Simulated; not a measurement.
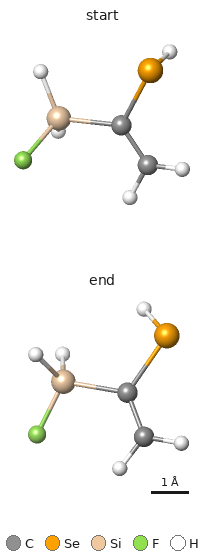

The structure of C₂H₅FSeSi (coarse preliminary run) before (top) and after (bottom) a relaxation, at one scale.

Style: ball-and-stick. Shown at a tilt.

The start comes from a force field.

These are results of RKS PBE-D4/def2-SVP, not measurements. Settings: force threshold 0.03 eV/Å; at most 200 steps.

Summarise the run.

Over 19 accepted moves (22 points after the start) the energy falls by 58.4 kJ/mol. The largest force component goes from 2.8 to 0.012 eV/Å. The line search rejected the trial steps at points 2, 8, 19 of the run, counted from 0. The atom that moves furthest after the best rigid fit is an H atom (1.17 Å). Largest moves by element: H 1.17 Å, F 1.12 Å, Se 0.82 Å, C 0.42 Å, Si 0.14 Å. Some distances before and after: H–Si 1.401 → 1.500 Å, C–H 1.029 → 1.103 Å, F–Si 1.690 → 1.643 Å, C–Si 1.828 → 1.871 Å. Bond angles that change, for instance: F–Si–H 104.9° → 108.8°, C–C–Se 117.7° → 121.3°, C–Si–H 106.5° → 109.7°. Among other motions, groups turn about C–Si by about 70°, C–Se by about 60°. Cost: 34 s on 4 threads of Arm Neoverse V1, on a shared host.
